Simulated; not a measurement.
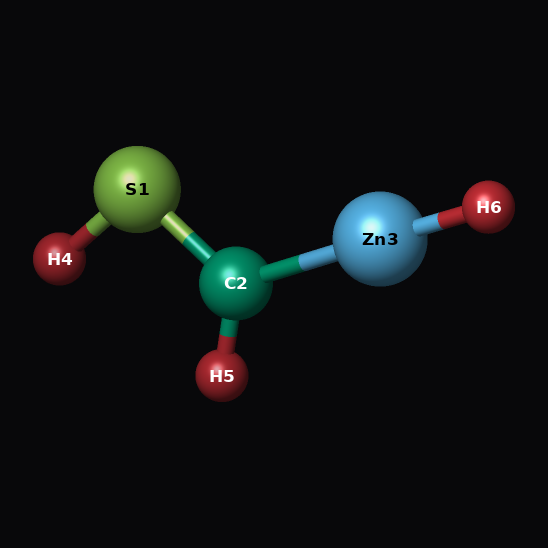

Atoms carry their numbers in the input. The species has charge +1 and is a spin singlet. Computed geometry: PBE0-D4/def2-TZVP optimisation. No frequency run is at hand to confirm it as a minimum.

Which atoms are bonded, and how long are the bonds?

| bond | length (Å) |
| --- | --- |
| S1–C2 | 1.614 |
| S1–H4 | 1.360 |
| C2–Zn3 | 2.022 |
| C2–H5 | 1.091 |
| Zn3–H6 | 1.514 |

Cost: the PBE0-D4/def2-TZVP relaxation behind this (6 atoms in its input) took 18 s (wall time) on 2 threads of Intel Xeon 6975P-C. The host was shared with other jobs. The program was a development build.
